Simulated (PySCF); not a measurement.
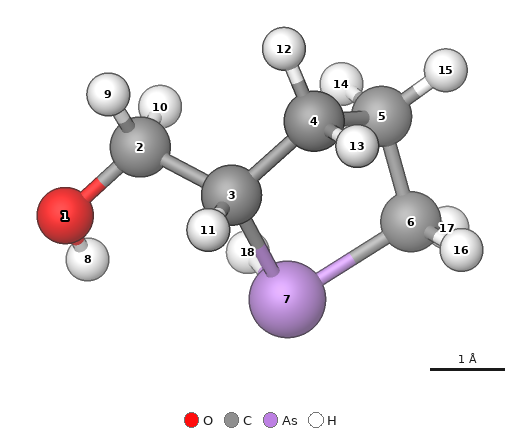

The structure as given in the input (ball-and-stick view, seen at a tilt; atoms are numbered from 1 in the order of the input). Bond lengths as drawn: As–C 1.98 to 2.01 Å, As–H 1.52 Å, C–C 1.52 to 1.53 Å, C–H 1.09 to 1.10 Å, C–O 1.41 Å and H–O 0.97 Å.

Run report: C5H11AsO, excited-state calculation

System: C5H11AsO.
Method: TDDFT BP86/6-311G**, vertical, gas phase, core orbitals frozen in the response (PySCF 2.14.0).

The geometry comes from this level: GFN2-xTB. It belongs to a series of runs on one base structure; here: BP86/6-311G**; 6 states; grid level 1; guess atom.

## The input
```
{"job": {"kind": "uv", "xc": "BP86", "basis": "6-311G**", "nstates": 6, "ntriplets": 2, "tda": false, "grid": 1, "scf": {"guess": "atom"}}, "charge": 0, "multiplicity": 1}
O      2.859697     0.301487    -0.628346
C      1.759728    -0.548125    -0.416240
C      0.774481     0.024842     0.601936
C     -0.435014    -0.887177     0.829493
C     -1.549478    -0.483149    -0.129475
C     -1.753569     1.015778     0.037067
As     0.062425     1.813370     0.019464
H      2.542659     1.109450    -1.055173
H      2.186059    -1.484879    -0.043047
H      1.244711    -0.760954    -1.366580
H      1.325420     0.155568     1.540880
H     -0.159838    -1.935910     0.695975
H     -0.794360    -0.761787     1.854932
H     -1.243343    -0.705414    -1.155869
H     -2.465685    -1.041366     0.077298
H     -2.221980     1.226127     1.003227
H     -2.391732     1.439571    -0.740405
H      0.251060     1.528888    -1.465968
```

The first line tells a small driver script what to run in PySCF; the rest is the geometry in Å.

Run on 1 CPU thread, shared host.

Run as:
```bash
OMP_NUM_THREADS=1 python <driver script> task.json out
```

## What the program printed
```
final grid: 65608 points
cycle   1  E = -2507.8176438477  dE =  2.032e+00  |g| = 1.733e+00  |ddm| = 3.472e+00
cycle   2  E = -2504.4179420695  dE =  3.400e+00  |g| = 3.695e+00  |ddm| = 9.267e+00
cycle   3  E = -2508.4566189402  dE = -4.039e+00  |g| = 5.320e-01  |ddm| = 9.047e+00
cycle   4  E = -2508.5091681905  dE = -5.255e-02  |g| = 3.835e-01  |ddm| = 1.067e+00
cycle   5  E = -2508.5419617687  dE = -3.279e-02  |g| = 1.071e-01  |ddm| = 3.887e-01
cycle   6  E = -2508.5452284447  dE = -3.267e-03  |g| = 4.066e-02  |ddm| = 1.588e-01
cycle   7  E = -2508.5456062456  dE = -3.778e-04  |g| = 9.436e-03  |ddm| = 4.267e-02
cycle   8  E = -2508.5456158210  dE = -9.575e-06  |g| = 3.799e-03  |ddm| = 1.201e-02
cycle   9  E = -2508.5456187735  dE = -2.952e-06  |g| = 1.486e-03  |ddm| = 4.787e-03
cycle  10  E = -2508.5456191665  dE = -3.930e-07  |g| = 3.103e-04  |ddm| = 1.393e-03
cycle  11  E = -2508.5456192530  dE = -8.654e-08  |g| = 1.448e-04  |ddm| = 3.798e-04
cycle  12  E = -2508.5456191876  dE =  6.539e-08  |g| = 2.281e-05  |ddm| = 1.319e-04
cycle  13  E = -2508.5456192583  dE = -7.073e-08  |g| = 1.328e-05  |ddm| = 2.997e-05
cycle  14  E = -2508.5456191877  dE =  7.061e-08  |g| = 2.212e-06  |ddm| = 1.608e-05
cycle  15  E = -2508.5456191877  dE = -9.095e-13  |g| = 2.590e-06  |ddm| = 4.691e-06
converged SCF energy = -2508.5456191877

Static polarisability (au): isotropic 89.391, principal 76.337 95.722 96.113

Singlet excitations
state   eV       nm        f      main configurations
  1   5.4800    226.2   0.00956   H->L 0.65, H-1->L 0.34
  2   5.7825    214.4   0.00711   H-1->L 0.38, H->L+1 0.35, H->L 0.14
  3   5.8152    213.2   0.03334   H->L+1 0.29, H-1->L+1 0.27, H-1->L 0.25
  4   6.1366    202.0   0.03601   H-1->L+1 0.58, H->L+1 0.28
  5   6.5659    188.8   0.02631   H->L+2 0.84, H-1->L+2 0.08
  6   6.7369    184.0   0.02352   H->L+3 0.82, H-1->L+2 0.10

Triplet excitations (Tamm-Dancoff, eV): 4.9550 5.2018
```

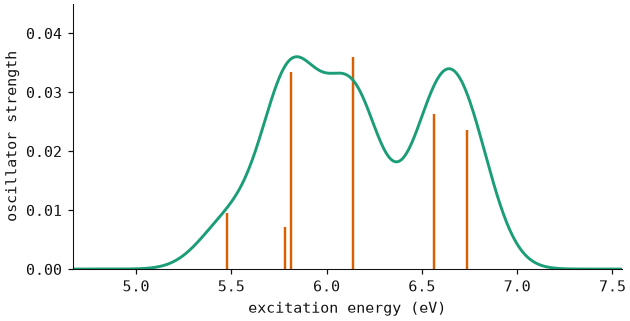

Computed excitations as sticks (degenerate states added up, dark ones marked on the axis), with a Gaussian envelope of 0.35 eV full width at half maximum, scaled to the tallest. Of the 6 states the lowest lies at 5.48 eV (f = 0.010); the strongest line is at 6.14 eV, or 202 nm (f = 0.036).

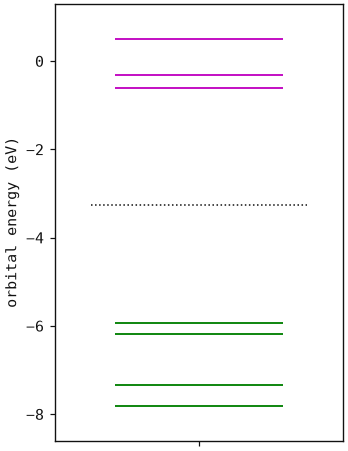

Orbital energies near the frontier; the dotted line parts filled from empty levels, and levels within 0.02 eV of each other stand side by side. Highest filled −5.93 eV, lowest empty −0.61 eV, 5.32 eV apart.

## Key numbers

| quantity | value |
| --- | --- |
| outcome | converged |
| total energy | −2508.545619 hartree |
| HOMO | −5.93 eV |
| LUMO | −0.61 eV |
| dipole moment | 2.20 D |
| mean polarisability | 89.39 a.u. |
| lowest singlet excitation | 5.48 eV |
| wall time | 44 s |
| peak memory | 0.81 GiB |

Settings noted for this run: BP86/6-311G**; 6 states; grid level 1; guess atom. Spin–orbit coupling is left out, which matters for the heavy atoms.

Hardware: one thread of Intel Xeon Platinum 8488C. The machine was shared with other jobs.
